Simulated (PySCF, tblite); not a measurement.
# C2H15NO4Si3Zn, an adsorbate on a surface model (Si site with back bonds O[SiH3], O[SiH3], O): infrared bands, interaction energy, NMR shifts and electronic excitations

Aim: the infrared bands, interaction energy, NMR shifts and electronic excitations of `[CH3][Zn][O][Si](O)(O[SiH3])O[SiH3]` with `CN`.

Computed with tblite 0.8.0 and PySCF 2.14.0; each step states its level. No surroundings beyond the atoms listed, unless a continuum is named. Atoms count from 0, parts from 1.

### 1 Starting point

26 atoms, charge 0, multiplicity 1; geometry: rigid parts in contact. Parts: 1 = atoms 0–18, `[CH3][Zn][O][Si](O)(O[SiH3])O[SiH3]`, charge 0; 2 = atoms 19–25, `CN`, charge 0.

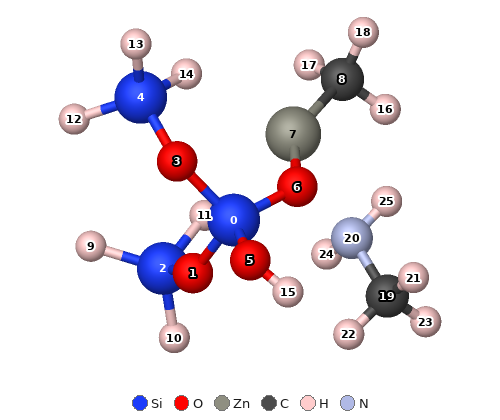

The starting geometry (silicon blue, oxygen red, zinc grey, carbon dark grey, hydrogen pink, nitrogen light blue), atoms numbered.

### 2 Docking the parts with GFN2-xTB

What the job is given:

```
{"job": {"kind": "dock", "xc": "GFN2-xTB", "basis": "xTB"}, "charge": 0, "multiplicity": 1, "parts": [{"atoms": "0-18", "charge": 0, "multiplicity": 1}, {"atoms": "19-25", "charge": 0, "multiplicity": 1}]}
Si    -0.972025    -0.079707     1.557061
O     -1.679848    -1.230416     0.619838
Si    -1.498965    -1.748116    -0.881221
O     -1.457018     1.357914     0.952178
Si    -1.125988     2.201755    -0.362635
O     -1.636440    -0.122206     3.025055
O      0.597301    -0.240573     1.480960
Zn     1.618847    -0.126302    -0.018190
C      3.418846    -0.187725    -0.864177
H     -2.398148    -1.019470    -1.774305
H     -1.759902    -3.180162    -0.797378
H     -0.076613    -1.485141    -1.314347
H     -2.114634     1.907851    -1.399475
H     -1.107912     3.589043     0.081699
H      0.233386     1.783660    -0.875188
H     -1.362028    -0.817409     3.614227
H      3.944468    -1.078001    -0.536961
H      3.375951    -0.200679    -1.945689
H      4.000723     0.675684    -0.561449
C      1.684652    -3.371200     1.617835
N      1.933396    -2.578030     0.426640
H      1.899600    -2.760219     2.493956
H      0.629803    -3.642824     1.639547
H      2.281464    -4.292625     1.682525
H      1.732909    -3.123178    -0.405497
H      2.909391    -2.303283     0.385168
```

Level: GFN2-xTB search for minima from random contacts, gas phase.

Run with:

```sh
OMP_NUM_THREADS=1 python cluster_run.py task.json out
```

The driver reads the jobs from task.json and runs them one after another.

Output:

```text
step      E/eV     max force
  0   -1011.45585    0.619
  1   -1011.47413    0.596
  2   -1011.50437    0.570
  3   -1011.55861    0.754
  4   -1011.59230    0.614
  5   -1011.61743    0.299
  6   -1011.63209    0.296
  7   -1011.64742    0.330
  8   -1011.66689    0.490
  9   -1011.68502    0.449
 10   -1011.70088    0.357
 11   -1011.71679    0.353
 12   -1011.73316    0.403
 13   -1011.75436    0.564
 14   -1011.77678    0.443
 15   -1011.78839    0.239
 16   -1011.79518    0.220
 17   -1011.80274    0.226
 18   -1011.80884    0.199
 19   -1011.81444    0.220
 20   -1011.82048    0.185
 21   -1011.82743    0.232
 22   -1011.83487    0.283
 23   -1011.84192    0.198
 24   -1011.84679    0.182
 25   -1011.85050    0.161
 26   -1011.85393    0.154
 27   -1011.85738    0.143
 28   -1011.85967    0.132
 29   -1011.86236    0.102
 30   -1011.86530    0.127
 31   -1011.86915    0.145
 32   -1011.87357    0.195
 33   -1011.87838    0.176
 34   -1011.88288    0.165
 35   -1011.88666    0.145
 36   -1011.88948    0.138
 37   -1011.89202    0.141
 38   -1011.89442    0.134
 39   -1011.89684    0.099
 40   -1011.89843    0.111
 41   -1011.89997    0.096
 42   -1011.90142    0.121
 43   -1011.90284    0.105
 44   -1011.90398    0.073
 45   -1011.90504    0.085
 46   -1011.90629    0.091
 47   -1011.90785    0.112
 48   -1011.90915    0.076
 49   -1011.90999    0.070
 50   -1011.91066    0.061
 51   -1011.91150    0.084
 52   -1011.91264    0.085
 53   -1011.91401    0.075
 54   -1011.91548    0.072
 55   -1011.91669    0.056
 56   -1011.91760    0.050
 57   -1011.91830    0.058
 58   -1011.91890    0.052
 59   -1011.91946    0.042
 60   -1011.92005    0.046
 61   -1011.92077    0.059
 62   -1011.92164    0.067
 63   -1011.92251    0.067
 64   -1011.92331    0.071
 65   -1011.92406    0.062
 66   -1011.92482    0.081
 67   -1011.92562    0.067
 68   -1011.92631    0.048
 69   -1011.92685    0.046
 70   -1011.92728    0.041
 71   -1011.92779    0.043
 72   -1011.92820    0.037
 73   -1011.92853    0.037
 74   -1011.92885    0.034
 75   -1011.92926    0.042
 76   -1011.92976    0.055
 77   -1011.93026    0.062
 78   -1011.93070    0.048
 79   -1011.93115    0.043
 80   -1011.93170    0.048
 81   -1011.93242    0.055
 82   -1011.93307    0.068
 83   -1011.93361    0.062
 84   -1011.93405    0.051
 85   -1011.93452    0.056
 86   -1011.93491    0.053
 87   -1011.93522    0.033
 88   -1011.93542    0.035
 89   -1011.93569    0.039
 90   -1011.93604    0.052
 91   -1011.93646    0.046
 92   -1011.93678    0.055
 93   -1011.93703    0.055
 94   -1011.93728    0.089
 95   -1011.93769    0.069
 96   -1011.93859    0.076
 97   -1011.93945    0.068
 98   -1011.94036    0.094
 99   -1011.94119    0.079
100   -1011.93837    0.602
101   -1011.94246    0.055
102   -1011.94309    0.050
103   -1011.94390    0.430
104   -1011.94528    0.048
105   -1011.94585    0.064
106   -1011.94625    0.451
107   -1011.94770    0.075
108   -1011.94829    0.077
109   -1011.94951    0.262
110   -1011.95023    0.073
111   -1011.95089    0.049
112   -1011.95262    0.093
113   -1011.95358    0.099
114   -1011.95477    0.084
115   -1011.95573    0.241
116   -1011.95675    0.094
117   -1011.95804    0.089
118   -1011.95957    0.203
119   -1011.96041    0.130
120   -1011.96161    0.169
121   -1011.96295    0.082
122   -1011.96364    0.280
123   -1011.96536    0.082
124   -1011.96691    0.076
125   -1011.96925    0.175
126   -1011.97026    0.079
127   -1011.97138    0.061
128   -1011.97268    0.111
129   -1011.97327    0.054
130   -1011.97417    0.056
131   -1011.97492    0.055
132   -1011.97536    0.041
133   -1011.97565    0.037
134   -1011.97587    0.036
135   -1011.97611    0.030
136   -1011.97633    0.030
137   -1011.97653    0.029
138   -1011.97676    0.035
139   -1011.97703    0.037
140   -1011.97737    0.047
141   -1011.97776    0.051
142   -1011.97820    0.044
143   -1011.97864    0.040
144   -1011.97905    0.040
145   -1011.97945    0.052
146   -1011.97989    0.060
147   -1011.98029    0.044
148   -1011.98062    0.089
149   -1011.98088    0.047
150   -1011.98112    0.040
151   -1011.98130    0.045
152   -1011.98158    0.044
153   -1011.98181    0.036
154   -1011.98205    0.044
155   -1011.98229    0.050
156   -1011.98253    0.048
157   -1011.98279    0.051
158   -1011.98309    0.053
159   -1011.98344    0.049
160   -1011.98380    0.036
161   -1011.98408    0.043
162   -1011.98422    0.056
163   -1011.98437    0.059
164   -1011.98453    0.030
165   -1011.98477    0.022
166   -1011.98491    0.028
167   -1011.98507    0.032
168   -1011.98520    0.030
169   -1011.98532    0.022
170   -1011.98541    0.019
171   -1011.98551    0.021
172   -1011.98562    0.022
173   -1011.98573    0.024
174   -1011.98581    0.019
175   -1011.98587    0.018
176   -1011.98595    0.025
177   -1011.98607    0.030
178   -1011.98619    0.038
179   -1011.98635    0.034
180   -1011.98649    0.022
181   -1011.98662    0.023
182   -1011.98679    0.032
183   -1011.98696    0.034
184   -1011.98710    0.033
185   -1011.98724    0.069
186   -1011.98744    0.027
187   -1011.98782    0.072
188   -1011.98817    0.064
189   -1011.98869    0.123
190   -1011.98941    0.052
191   -1011.98977    0.078
192   -1011.99029    0.048
193   -1011.99061    0.048
194   -1011.99113    0.054
195   -1011.99138    0.043
196   -1011.99176    0.045
197   -1011.99225    0.046
198   -1011.99267    0.051
199   -1011.99327    0.048
200   -1011.99369    0.105
201   -1011.99369    0.105
202   -1012.00158    0.159
203   -1012.00459    0.216
204   -1012.00829    0.087
205   -1012.01235    0.131
206   -1012.01646    0.204
207   -1012.02097    0.235
208   -1012.02547    0.255
209   -1012.02970    0.192
210   -1012.03406    0.164
211   -1012.03708    0.177
212   -1012.03868    0.259
213   -1012.04054    0.164
214   -1012.02257    0.753
215   -1012.04017    0.226
216   -1012.04014    0.272
217   -1012.03696    0.319
218   -1012.04540    0.268
219   -1012.03982    0.486
220   -1012.04671    0.143
221   -1012.03887    0.821
222   -1012.04779    0.133
223   -1012.04456    0.303
224   -1012.04843    0.118
225   -1012.04440    0.359
226   -1012.04960    0.100
227   -1012.04823    0.159
228   -1012.05045    0.101
229   -1012.05036    0.126
230   -1012.05138    0.093
231   -1012.05192    0.179
232   -1012.05259    0.103
233   -1012.05398    0.118
234   -1012.05519    0.077
235   -1012.05579    0.302
236   -1012.05708    0.136
237   -1012.05805    0.097
238   -1012.05960    0.133
239   -1012.05997    0.315
240   -1012.06163    0.099
241   -1012.06239    0.106
242   -1012.06310    0.148
243   -1012.06400    0.181
244   -1012.06480    0.077
245   -1012.06566    0.098
246   -1012.06374    0.415
247   -1012.06705    0.065
248   -1012.06434    0.211
249   -1012.06801    0.055
250   -1012.06803    0.147
251   -1012.06900    0.082
252   -1012.06940    0.071
253   -1012.06994    0.065
254   -1012.07037    0.060
255   -1012.07093    0.064
256   -1012.07139    0.054
257   -1012.07168    0.060
258   -1012.07198    0.061
259   -1012.07208    0.064
260   -1012.07216    0.085
261   -1012.07255    0.078
262   -1012.07291    0.043
263   -1012.07316    0.046
264   -1012.07339    0.035
265   -1012.07373    0.051
266   -1012.07402    0.041
267   -1012.07427    0.044
268   -1012.07447    0.028
269   -1012.07470    0.040
270   -1012.07490    0.034
271   -1012.07512    0.029
272   -1012.07531    0.026
273   -1012.07542    0.028
274   -1012.07549    0.013

distinct minima (kcal/mol above the lowest): 0.00 1.20 17.15 18.03
binding energy -23.005 kcal/mol
```

Wall time 25 s (1 thread of Intel Xeon Platinum 8488C, shared host).

Relaxation path:

| step | energy from step 0 (eV) | largest force (eV/Å) |
| --- | --- | --- |
| 0 | 0.0000 | 0.6193 |
| 11 | -0.2609 | 0.3524 |
| 22 | -0.3790 | 0.2826 |
| 33 | -0.4225 | 0.1765 |
| 44 | -0.4481 | 0.0734 |
| 55 | -0.4608 | 0.0566 |
| 66 | -0.4690 | 0.0809 |
| 77 | -0.4744 | 0.0615 |
| 88 | -0.4796 | 0.0342 |
| 99 | -0.4853 | 0.0786 |
| 110 | -0.4944 | 0.0728 |
| 121 | -0.5071 | 0.0818 |
| 132 | -0.5195 | 0.0406 |
| 143 | -0.5228 | 0.0405 |
| 154 | -0.5262 | 0.0444 |
| 165 | -0.5289 | 0.0221 |
| 176 | -0.5301 | 0.0250 |
| 187 | -0.5320 | 0.0720 |
| 198 | -0.5368 | 0.0511 |
| 209 | -0.5738 | 0.1920 |
| 220 | -0.5909 | 0.1430 |
| 231 | -0.5961 | 0.1790 |
| 242 | -0.6072 | 0.1473 |
| 253 | -0.6141 | 0.0650 |
| 264 | -0.6175 | 0.0349 |
| 274 | -0.6196 | 0.0132 |

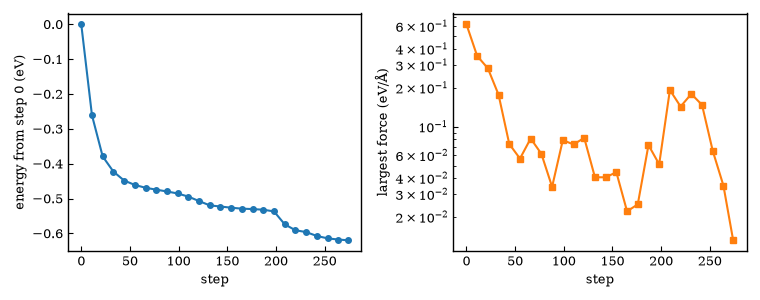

Energy and force, step by step.

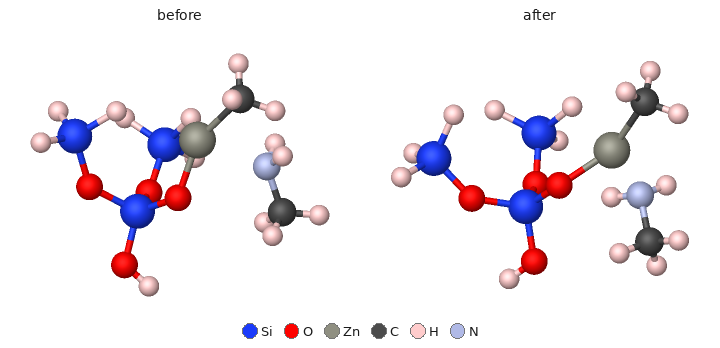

The geometry before (left) and after (right).

Distances of close pairs at the start and the end, largest changes first:

| bond | before (Å) | after (Å) | change (Å) |
| --- | --- | --- | --- |
| Zn7–N20 | 2.512 | 2.211 | -0.300 |
| Si4–H14 | 1.512 | 1.464 | -0.048 |
| O6–Zn7 | 1.818 | 1.855 | +0.038 |
| Si0–O1 | 1.644 | 1.663 | +0.019 |
| Si2–H11 | 1.510 | 1.492 | -0.018 |
| Si0–O6 | 1.579 | 1.562 | -0.017 |
| C19–N20 | 1.453 | 1.469 | +0.017 |
| Si0–O5 | 1.612 | 1.628 | +0.016 |

Contacts between the parts in the structure taken on (a selection, picked against the atoms' radii; other short pairs can be missing):

| atoms | distance (Å) | kind (by distance and angle) | angle (°) |
| --- | --- | --- | --- |
| Zn7···N20 | 2.21 | coordination | – |
| H24···O1 | 2.25 | hydrogen bond | 149 |
| Zn7···H24 | 2.55 | inside the van der Waals sum | – |
| Zn7···C19 | 3.07 | inside the van der Waals sum | – |

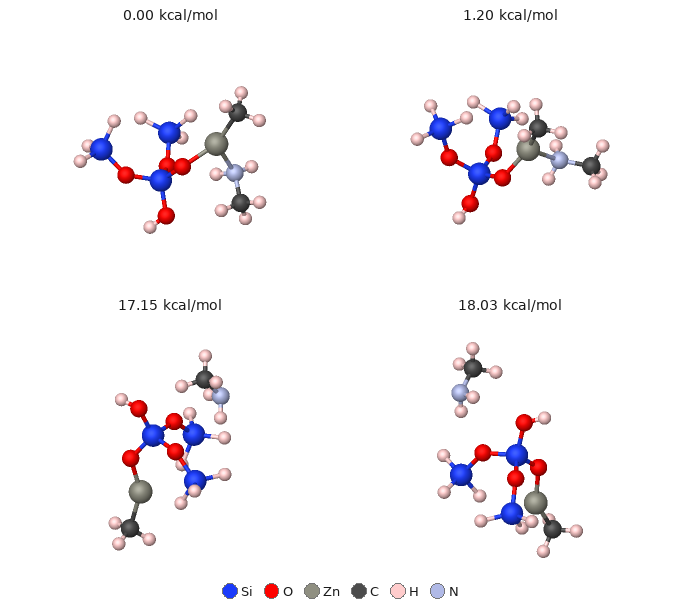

The minima found from 4 starts, with xTB energies counted from the lowest.

### 3 Infrared spectrum: GFN2-xTB

What the job is given:

```
{"job": {"kind": "ir", "xc": "GFN2-xTB", "basis": "xTB"}, "charge": 0, "multiplicity": 1, "parts": [{"atoms": "0-18", "charge": 0, "multiplicity": 1}, {"atoms": "19-25", "charge": 0, "multiplicity": 1}]}
Si    -0.461798    -0.074914     1.216754
O     -1.162894    -1.169983     0.180176
Si    -1.165989    -1.356771    -1.408023
O     -1.262450     1.323911     1.025573
Si    -1.688754     2.394671    -0.097243
O     -0.779753    -0.650787     2.705402
O      1.072744     0.006095     0.936905
Zn     2.231594    -1.055226    -0.049724
C      3.916673    -0.842771    -1.095346
H     -1.908532    -0.302489    -2.090245
H     -1.765089    -2.686371    -1.543896
H      0.245515    -1.382439    -1.889698
H     -2.991001     1.977268    -0.630836
H     -1.783186     3.637883     0.664630
H     -0.710671     2.475629    -1.183711
H     -1.621778    -0.417845     3.085440
H      4.725031    -1.404910    -0.640447
H      3.815214    -1.195614    -2.115557
H      4.227303     0.195387    -1.139421
C      1.643130    -3.012782     2.244948
N      1.402143    -2.921511     0.798424
H      2.703016    -3.186707     2.427450
H      1.348482    -2.069928     2.699873
H      1.065380    -3.819569     2.704034
H      0.417237    -2.695043     0.668173
H      1.559858    -3.832452     0.372334
```

Level: GFN2-xTB harmonic vibrations, gas phase.

Output:

```text
mode    cm-1     km/mol
  1      16.6      0.01
  2      22.6      0.91
  3      38.2      1.35
  4      46.4      0.58
  5      60.0      0.56
  6      62.7      2.46
  7      75.3      0.54
  8      78.1      4.43
  9      90.5      1.91
 10      96.1      1.73
 11     108.7      0.68
 12     116.5      3.58
 13     127.7      6.55
 14     134.3      8.66
 15     141.0      1.36
 16     185.9     29.71
 17     200.3     26.58
 18     208.8      6.17
 19     227.9      3.92
 20     255.1     51.21
 21     261.5     38.33
 22     308.5     30.09
 23     345.3     69.00
 24     374.5     84.91
 25     459.2     33.24
 26     516.2     95.83
 27     557.8     27.73
 28     597.0     12.33
 29     608.8    121.47
 30     627.1     77.43
 31     661.7     66.30
 32     678.8     95.89
 33     681.1     46.14
 34     689.7    335.97
 35     756.4     79.27
 36     765.0    316.29
 37     791.3    338.38
 38     803.3     32.76
 39     820.1    435.72
 40     837.4    558.60
 41     870.9     17.88
 42     888.9    136.08
 43     971.3      9.67
 44    1027.0    187.14
 45    1031.6    348.37
 46    1078.5     24.90
 47    1097.1    549.34
 48    1144.4    618.20
 49    1214.8     75.17
 50    1273.9      2.25
 51    1301.2      1.43
 52    1413.2      2.46
 53    1479.8      8.15
 54    1484.7      8.00
 55    1495.4      3.32
 56    1497.6      2.19
 57    1513.7     35.11
 58    1978.2    497.90
 59    2201.8    389.07
 60    2236.9    341.09
 61    2244.0    301.75
 62    2270.8    249.63
 63    2286.5    255.19
 64    2963.8     49.18
 65    3016.6     21.82
 66    3043.8     32.13
 67    3047.7     23.70
 68    3052.6      0.37
 69    3054.5     10.81
 70    3348.4     23.73
 71    3358.3     13.24
 72    3694.7     25.32
```

It took 4.4 s on 1 thread of Intel Xeon Platinum 8488C, shared host; peak memory 0.19 GiB.

The strongest bands and the atoms that carry them:

| cm⁻¹ | km/mol | atoms |
| --- | --- | --- |
| 820 | 435.7 | H13 24 %, H12 24 %, H14 18 %, Si4 12 % |
| 837 | 558.6 | H10 28 %, H11 27 %, H9 20 % |
| 1097 | 549.3 | O3 63 %, O1 13 % |
| 1144 | 618.2 | O6 54 %, Si0 40 % |
| 1978 | 497.9 | H11 97 % |
| 2202 | 389.1 | H12 87 % |

Strongest bands of the parts alone (cm⁻¹, km/mol): part 1: 834 (555), 1102 (588), 1826 (1193); part 2: 348 (41), 916 (149), 2868 (107).

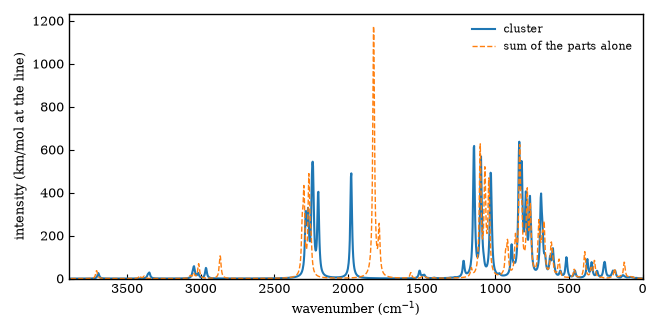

Infrared spectrum, unscaled, lines 14 cm⁻¹ wide, with the parts alone dashed.

On forming the cluster at 298.15 K and 1 atm (harmonic, kcal/mol): zero-point energy +2.22, all enthalpy terms beyond the electronic energy +2.37, −TΔS +10.95.

(Part 1 of 4 ends here.)
